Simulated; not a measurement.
# Mg2Ir (built on the sites of a database entry of Sr2Rh): phonon inputs changed

Which inputs matter for the phonons of Mg2Ir (built on the sites of a database entry of Sr2Rh), and which break the run?

Program: an electronic-structure code. Level of theory: DFT PBEsol, scalar-relativistic, plane waves, PAW. Results are calculated unless marked as measured.

The structure was built from a prototype and need not be the compound's stable phase.

## (1) Starting point

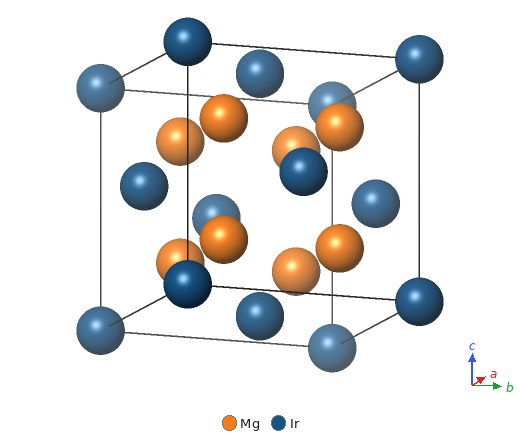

Start, viewed from a free direction; magnesium orange, iridium blue. This picture shows the conventional cell, with its axes. Some periodic images of atoms are drawn too.

## (2) Zone-centre response

The cell comes from relaxations at this level that are not shown. The zone centre comes first: it holds the modes that light can see, as far as symmetry allows. No field response is asked, since the mesh shows no gap.

The input, input.yaml:

```yaml
crystal:
  lattice:
    - [0.0, 3.0772568441, 3.0772568441]
    - [3.0772568441, 0.0, 3.0772568441]
    - [3.0772568441, 3.0772568441, 0.0]
  atoms:
    - { symbol: Mg, position: [0.75, 0.75, 0.75] }
    - { symbol: Mg, position: [0.25, 0.25, 0.25] }
    - { symbol: Ir, position: [0.0, 0.0, 0.0] }
kpoints:
  mp_grid: { grid: [10, 10, 10] }
hamiltonian:
  xc: pbesol
scf:
  occupations: { method: methfessel_paxton, width: 0.15 }
output:
  eigenvalues: true
phonons:
  method: dfpt
```

The run is started by

```bash
> dft run input.yaml --threads 8 --pin off --max-ram 14336MiB --backend cpu --events-out ev --progress --plain --runs-dir out
```

Numbers of over 12 decimals in the logs are rounded to 6 here.

What it wrote:

```text
zone centre: on kpoints.mp_grid the ground state, and the responses unless they are solved on pairs of k-points, stand on 102 of the mesh's 1000 k-points, reduced under 8 symmetry operations, with k and −k counted as one. Each operation leaves every solved displacement unchanged or reverses it
Engine: dft, aarch64-unknown-linux-gnu
Pseudopotentials: kind: paw
Pseudopotential: Mg, paw, valence charge 10, recommended cutoff 420 eV (normal), Mg.paw
Pseudopotential: Ir, paw, valence charge 17, recommended cutoff 420 eV (normal), Ir.paw
Functional definition: PBEsol
  exchange = pbesol_x
  correlation = pbesol_c
Crystal: 3 atoms, lattice volume = 58.280 Å³
Basis set: ecut = 420 eV, 1139 PW (Γ), exchange–correlation on 60×60×60 points (8 copies of the dense FFT grid, shifted against one another)
Bands: 23, of which v1, the nominal top of the filled ones, is band 19 counted from 1 (18 counted from 0)
Symmetry: 48 space group operations
k-points: 102 of 1000 (irreducible under 8 space group operations, time reversal used)
Non-local potential: Mg, projectors of the file, l = 0: 3, l = 1: 2, l = 2: 1
Non-local potential: Ir, projectors of the file, l = 0: 3, l = 1: 2, l = 2: 2, l = 3: 1
PAW form: soft (Blöchl's): semilocal exchange-correlation on the pseudo side does not see the compensation charge
PAW frozen core: Mg, regenerated for the run's functional, and the local potential with it (the file was generated under x = pbe(κ = 0.804, μ = 0.219515), c = pbe(β = 0.066725))
PAW frozen core: Ir, regenerated for the run's functional, and the local potential with it (the file was generated under x = pbe(κ = 0.804, μ = 0.219515), c = pbe(β = 0.066725))
PAW one-centre angular grid: Mg, 110 points (default); XC on 64 Gauss nodes
PAW one-centre angular grid: Ir, 590 points (default); XC on 64 Gauss nodes
Initial density: superposition of atomic densities (neutral atoms: chi_scale 0, normalization atom), corrected by the library's trained network
Initial wavefunctions: pseudopotential atomic-orbital guess
Functional: x = pbesol(κ = 0.804, μ = 0.123457), c = pbesol(β = 0.046)
SCF iter   1: F=—  HF=-15623.107080 eV  |F-HF|=—  |Δ(HF+E_count)|=         —  Δρ=3.56e-3  dr2=5.37e-3  ethr=1.77e-3  ⟨swp⟩=5.0  Hψ=9271  notcnv=0
preconditioner: auto → LDOS  [metal: Δε(μ)=0.091 eV  Ē_g=6.434 eV  σ=0.150 eV  W_gap=0.47  n_scr=14 (ndim 8)  ℏωp=17.5 eV  f_vac=0.014  D(μ)=1.52/eV (n_scr^D=14)  β→1.0]
SCF iter   2: F=—  HF=-15623.107351 eV  |F-HF|=—  |Δ(HF+E_count)|=   2.71e-4  S|Δr|=    0.00e0  Δρ=1.37e-3  dr2=8.62e-4  ethr=1.45e-5  ⟨swp⟩=2.0  Hψ=4948  notcnv=0
SCF iter   3: F=—  HF=-15623.106995 eV  |F-HF|=—  |Δ(HF+E_count)|=   3.56e-4  S|Δr|=    0.00e0  Δρ=2.82e-4  dr2=5.38e-5  ethr=2.33e-6  ⟨swp⟩=2.0  Hψ=4102  notcnv=0
SCF iter   4: F=—  HF=-15623.106983 eV  |F-HF|=—  |Δ(HF+E_count)|=   1.22e-5  S|Δr|=    0.00e0  Δρ=5.18e-5  dr2=1.08e-6  ethr=1.45e-7  ⟨swp⟩=2.1  Hψ=2966  notcnv=0
SCF iter   5: F=—  HF=-15623.106985 eV  |F-HF|=—  |Δ(HF+E_count)|=   2.18e-6  S|Δr|=    0.00e0  Δρ=1.33e-5  dr2=1.52e-7  ethr=2.91e-9  ⟨swp⟩=2.0  Hψ=4097  notcnv=0
SCF iter   6: F=—  HF=-15623.106985 eV  |F-HF|=—  |Δ(HF+E_count)|=   1.30e-8  S|Δr|=    0.00e0  Δρ=4.46e-6  dr2=1.49e-8  ethr=4.10e-10  ⟨swp⟩=1.2  Hψ=2381  notcnv=0
SCF iter   7: F=—  HF=-15623.106985 eV  |F-HF|=—  |Δ(HF+E_count)|=  8.15e-10  S|Δr|=    0.00e0  Δρ=5.63e-7  dr2=2.20e-10  ethr=4.03e-11  ⟨swp⟩=2.1  Hψ=2973  notcnv=0
SCF iter   8: F=-15623.106985 eV  HF=-15623.106985 eV  |F-HF|=3.64e-12  |Δ(HF+E_count)|=  1.46e-11  S|Δr|=    0.00e0  Δρ=6.52e-8  dr2=3.33e-12  ethr=1.00e-12  ⟨swp⟩=5.3  Hψ=11094  notcnv=0
SCF 1 converged in 8 iterations: F = -15623.106985 eV  dr2 = 3.33e-12
  greatest PAW one-centre occupation: 1.000 electrons in one spin orbital (limit 2), on the Mg atom at site 1 (counted from 0), in its partial waves of l = 0
DFPT response loops at Γ: preconditioner auto → Kerker (q_TF=auto, 2.529 Å⁻¹) (partly filled bands, converged f_vac=0.014); β = 1.00, the filter's whole step (`scf.mixing.beta` (0.50) is not read by the response loops under this deck's `scf.mixing.preconditioner`; to damp them name `kerker` or `kerker_dos`, under which they read `scf.mixing.beta`, and type it under 1.00, their step now; both keys bind the ground state too); Broyden in place of MSR1
SCF converged after 8 iterations
Stability not checked: this state was not tested for a lower state beside it, because cold or Methfessel-Paxton smearing, or corrected tetrahedra, fill the levels in a way that the test cannot read (fill_not_monotonic; see scf.lower_state_search)
Free energy (F): -15623.106985 eV
Harris-Foulkes:  -15623.106985 eV  (|F-HF|=3.64e-12)
Internal energy: -15623.105092 eV  (E = F + TS)
E sigma→0 (E₀):  -15623.106512 eV
Entropy (-TS):   -0.001892 eV (-0.631 meV/atom)
Fermi energy:    9.138097 eV
--- Per-component energies (eV) ---
  E_band       = -939.827658
  E_kinetic    = 778.260076
  E_local      = -5037.633850  (includes V_loc(G=0)·N_el)
  E_nonlocal   = 271.665323
  E_hartree    = 1854.893769
  E_xc         = -323.456070
  E_vxc        = -373.589408  (∫ρ·V_xc dr)
  E_paw        = -9651.530448  (= ΣΔE_a)
  E_vpaw       = -288.317405  (= ΣTr[D̂ρ^β])
  E_aug_tail   = 0.000062  (compensation charges beyond the density's cutoff)
  E_ewald      = -3515.686963
  E_core_change = 0.383009  (= ΣΔE_core)
  E_smearing   = -0.001892  (= −TS)
  E_closure    = 0.000000  (closes the sum)
  Σ components = -15623.106985   (vs F -15623.106985, Δ=0.00e0)
--- Band table (eV; the first three rows and the last of 102) ---
  k-point 0: bands = [... 15 lower, 7.1801, 8.0760, 8.0760, 14.5995, 14.5995, 14.5995, 17.2854, 17.6038]
  k-point 1: bands = [... 15 lower, 7.2172, 8.0626, 8.0626, 13.4585, 14.4701, 14.4701, 16.9431, 17.7578]
  k-point 2: bands = [... 15 lower, 7.2997, 8.0559, 8.0559, 11.6372, 14.0932, 14.0932, 16.5517, 17.4286]
  k-point 101: bands = [... 15 lower, 7.0474, 8.2045, 8.4302, 9.0596, 9.7279, 10.8826, 16.1417, 16.9308]
--- Phonons (Γ-DFPT): 2 representative perturbations + reference, on 102 of 1000 k-points (Σ response iterations 6) ---
  k mesh reduced under 8 symmetry operations, with k and −k counted as one. Each operation leaves every solved displacement unchanged or reverses it
  ASR residual: 5.095e-5 → 0.000e0 eV/Å²; symmetrization residual: 5.215e-6 eV/Å²
  ASR residual per site (eV/Å²): 2.50e-5 2.50e-5 5.09e-5
  Γ frequencies (cm⁻¹): 0.00 0.00 0.00 221.35 221.35 221.35 294.50 294.50 294.50
  non-analytic LO–TO correction: not included (Born effective charges unavailable; polar crystals: no LO–TO splitting at Γ)
```

Wall time 4.8 s (8 threads of Arm Neoverse V2, shared host); peak memory 0.66 GiB; 32 s of CPU time.

In the SCF lines HF is the Harris–Foulkes energy and dr2 the Hartree energy of the density residual, in eV; the loop may stop once dr2 is under the threshold and the program's other checks hold. Hψ counts applications of the Hamiltonian.

Numbers from this step:

| Item | Value |
| --- | --- |
| volume per atom | 19.43 Å³ |
| gap on the k-mesh | 0 eV |
| sum-rule residual before enforcement | 5.09e-5 eV/Å² |
| point group | m-3m |
| highest optical mode at the zone centre (no LO-TO term) | 294.5 cm⁻¹ |
| lowest optical zone-centre mode | 221.3 cm⁻¹ |

Patterns of degenerate modes are one choice out of their space. The modes at Γ (shares of kinetic energy by element, %):

| mode | frequency (cm⁻¹) | symmetry | Mg % | Ir % |
| --- | --- | --- | --- | --- |
| 1 | 0.0 | acoustic | 20 | 80 |
| 2 | 0.0 | acoustic | 20 | 80 |
| 3 | 0.0 | acoustic | 20 | 80 |
| 4 | 221.3 | T1u | 80 | 20 |
| 5 | 221.3 | T1u | 80 | 20 |
| 6 | 221.3 | T1u | 80 | 20 |
| 7 | 294.5 | T2g | 100 | 0 |
| 8 | 294.5 | T2g | 100 | 0 |
| 9 | 294.5 | T2g | 100 | 0 |

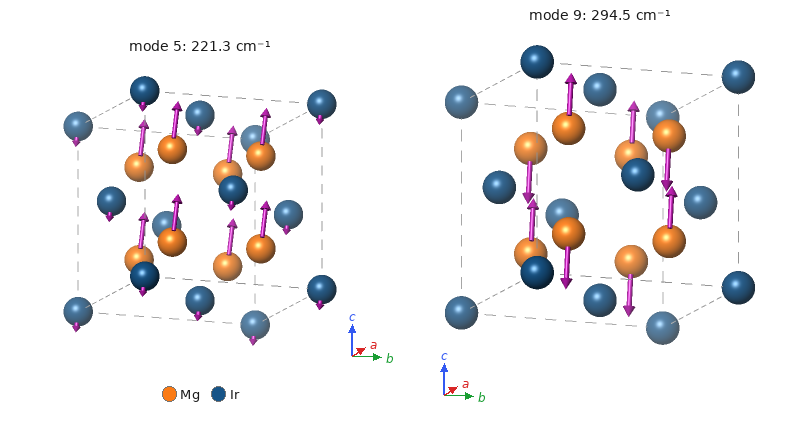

Displacement patterns of modes 5 and 9 at Γ; arrows are exaggerated. Some periodic images of atoms are drawn too.

Before it was imposed, the acoustic sum rule was missed by 5.1e-5 eV/Å². Small misses are needed for a sound result but don't prove that mesh and cutoff are converged. The lowest optical mode is real, 221 cm⁻¹.

## (3) The dispersion

Stability and thermal properties need the whole zone. Linear response on a 2×2×2 q mesh gives force constants as far as a supercell of that size would.

Edit input.yaml of step 2 so:

```diff
@@ -19 +19,8 @@
   method: dfpt
+  qmesh: [2, 2, 2]
+  temperatures: { t_max: 1000, t_step: 50 }
+  qpath:
+    path:
+      - [[0.0, 0.0, 0.0], [0.5, 0.0, 0.5], [0.625, 0.25, 0.625]]
+      - [[0.375, 0.375, 0.75], [0.0, 0.0, 0.0], [0.5, 0.5, 0.5], [0.5, 0.25, 0.75], [0.5, 0.0, 0.5]]
+    npoints: 10
```

What it wrote:

```text
[...]
Crystal: 3 atoms, lattice volume = 58.280 Å³
Basis set: ecut = 420 eV, 1139 PW (Γ), exchange–correlation on 60×60×60 points (8 copies of the dense FFT grid, shifted against one another)
Bands: 23, of which v1, the nominal top of the filled ones, is band 19 counted from 1 (18 counted from 0)
Symmetry: 48 space group operations
k-points: 47 of 1000
[...]
SCF iter   1: F=—  HF=-15623.107071 eV  |F-HF|=—  |Δ(HF+E_count)|=         —  Δρ=3.56e-3  dr2=5.37e-3  ethr=1.77e-3  ⟨swp⟩=5.0  Hψ=4244  notcnv=0
[...]
SCF iter   8: F=-15623.106985 eV  HF=-15623.106985 eV  |F-HF|=1.64e-11  |Δ(HF+E_count)|=  5.46e-12  S|Δr|=    0.00e0  Δρ=6.38e-8  dr2=3.19e-12  ethr=1.00e-12  ⟨swp⟩=5.7  Hψ=5110  notcnv=0
SCF 1 converged in 8 iterations: F = -15623.106985 eV  dr2 = 3.19e-12
[...]
phonons: the bands overlap, so this run is a metal and interpolates without the dipole-dipole term. If the crystal is really an insulator or semiconductor, its LO-TO splitting is missing
NSCF: frozen V_eff on 47 k-points
WARN: eigensolver did not converge (k=18): 1 band(s) unlocked after 20 sweeps at ethr=1.26e-12 eV (storage-precision floor; scheduled 1.00e-12 eV) (lowest unlocked band 22, counted from 0; max residual 1.47e-5 eV among the unlocked bands, 1.47e-5 eV over every band; other slots of this pass that fall short are told together in one closing line; warning suppressed until the next SCF loop or pass starts)
[...]
DFPT response loops at q = (0, 0, 0) (fractional): preconditioner auto → Kerker (q_TF=auto, 2.529 Å⁻¹) (partly filled bands, converged f_vac=0.014); β = 1.00, the filter's whole step (`scf.mixing.beta` (0.50) is not read by the response loops under this deck's `scf.mixing.preconditioner`; to damp them name `kerker` or `kerker_dos`, under which they read `scf.mixing.beta`, and type it under 1.00, their step now; both keys bind the ground state too); Broyden in place of MSR1
[...]
SCF converged after 8 iterations
[...]
Free energy (F): -15623.106985 eV
[...]
Internal energy: -15623.105092 eV  (E = F + TS)
E sigma→0 (E₀):  -15623.106512 eV
Entropy (-TS):   -0.001892 eV (-0.631 meV/atom)
Fermi energy:    9.138097 eV
[...]
--- Band table (eV; the first three rows and the last of 47) ---
  k-point 0: bands = [... 15 lower, 7.1801, 8.0760, 8.0760, 14.5995, 14.5995, 14.5995, 17.2854, 17.6038]
  k-point 1: bands = [... 15 lower, 7.2172, 8.0626, 8.0626, 13.4585, 14.4701, 14.4701, 16.9431, 17.7578]
  k-point 2: bands = [... 15 lower, 7.2997, 8.0559, 8.0559, 11.6372, 14.0932, 14.0932, 16.5517, 17.4286]
  k-point 46: bands = [... 15 lower, 7.0474, 8.2045, 8.4302, 9.0596, 9.7279, 10.8826, 16.1417, 16.9308]
--- Phonons (Γ-DFPT): 2 representative perturbations + reference (Σ response iterations 6) ---
  ASR residual: 4.973e-5 → 0.000e0 eV/Å²; symmetrization residual: 5.390e-6 eV/Å²
  ASR residual per site (eV/Å²): 2.42e-5 2.42e-5 4.97e-5
  Γ frequencies (cm⁻¹): 0.00 0.00 0.00 221.35 221.35 221.35 294.50 294.50 294.50
--- Phonons (arbitrary-q DFPT): 3 irreducible q on the 2×2×2 mesh ---
  q = [0.0000, 0.0000, 0.0000] (star 1, of the zone-centre solve; hermiticity 1.54e-6, symmetrization 6.52e-13): -0.00 -0.00 0.00 221.35 221.35 221.35 294.50 294.50 294.50
  q = [0.0000, 0.0000, -0.5000] (star 4, 2 solved perturbations on 282 of 1000 k-point pairs; hermiticity 6.18e-7, symmetrization 5.04e-13): 55.79 55.79 97.55 237.89 242.77 242.77 254.13 256.46 256.46
  q = [0.0000, -0.5000, -0.5000] (star 3, 4 solved perturbations in 546 linear systems a pass and spin channel, the states on 171 of 1000 k-point pairs; hermiticity 9.95e-7, symmetrization 3.28e-13): 71.33 71.33 110.83 185.45 194.57 194.57 271.78 271.78 308.79
  sum rule: each row above includes the acoustic sum rule's correction from the zone centre's row sums; it moved no ω² by more than (0.52 cm⁻¹)²
  mesh force constants: q→R imaginary residual 3.04e-17; ASR residual 4.973e-5 → 0.000e0 eV/Å²; symmetrization residual 1.066e-14 eV/Å²
  interpolated dispersion: 62 rows × 9 modes
  density of states and harmonic sums: on the 18×18×18 q-mesh, interpolated from the force constants of a 2×2×2 supercell (no non-analytic term)
  largest difference from the sums on the solved wave vectors: F 8.19e-2 eV, S 1.14e-4 and C_V 3.23e-5 eV/K
  zero-point energy: 0.104949 eV/cell   skipped modes (ω ≤ 0): 3   left out of the sums: 5.72e-5 of the cell's modes: C_V's classical limit lies that fraction below 3 k_B per atom; for a crystal, a wire or a layer, F and S can be off by more, and a phonons.interpolated_qmesh denser along its periods is the remedy for the sampling
```

Elapsed: 21 s, on 8 threads; peak memory 1.1 GiB.

This step gave:

```yaml
sum_rule_residual_before_enforcement: 4.97e-5 eV/Å²
lowest_frequency_on_the_path: 0 cm⁻¹
highest_frequency_on_the_path_or_at_a_solved_wavevector: 308.8 cm⁻¹
mean_frequency: 188.1 cm⁻¹
debye_temperature_second_moment: 384 K
logarithmic_mean_frequency: 161.3 cm⁻¹
lowest_mode_on_the_q_mesh_acoustic_modes_at_gamma_apart: 55.79 cm⁻¹
zero_point_energy_per_atom: 34.98 meV
heat_capacity_at_300_k: 23.04 J/(mol atoms K)
vibrational_entropy_at_300_k: 32.34 J/(mol atoms K)
edges_of_the_widest_gap_between_branches_on_path_and_mesh: 110.8, 185.4 cm⁻¹
```

Frequencies (cm⁻¹) solved at each irreducible wavevector; negative means imaginary. Frequencies by wavevector, by row:

| q in reciprocal lattice units | star | mode 1 | mode 2 | mode 3 | mode 4 | mode 5 | mode 6 | mode 7 | mode 8 | mode 9 |
| --- | --- | --- | --- | --- | --- | --- | --- | --- | --- | --- |
| 0 0 0 | 1 | 0 | 0 | 0 | 221.3 | 221.3 | 221.3 | 294.5 | 294.5 | 294.5 |
| 0 0 -0.5 | 4 | 55.8 | 55.8 | 97.5 | 237.9 | 242.8 | 242.8 | 254.1 | 256.5 | 256.5 |
| 0 -0.5 -0.5 | 3 | 71.3 | 71.3 | 110.8 | 185.4 | 194.6 | 194.6 | 271.8 | 271.8 | 308.8 |

Symmetry leaves 3 wavevectors to solve. The lowest mode among them, the acoustic zeros apart, lies at q = (0, 0, -0.5) and is real, 55.8 cm⁻¹.

(Part 1 of 2 ends here.)

[Logs are printed without paths, hosts, clocks, repeated set-up lines and the standing remarks that a program may print on its own settings, such as how far it seeks lower states.]

[Hosts, paths, dates, database ids (printed as entryN), source tags and the programs' standing remarks are cut or masked in the printed files.]
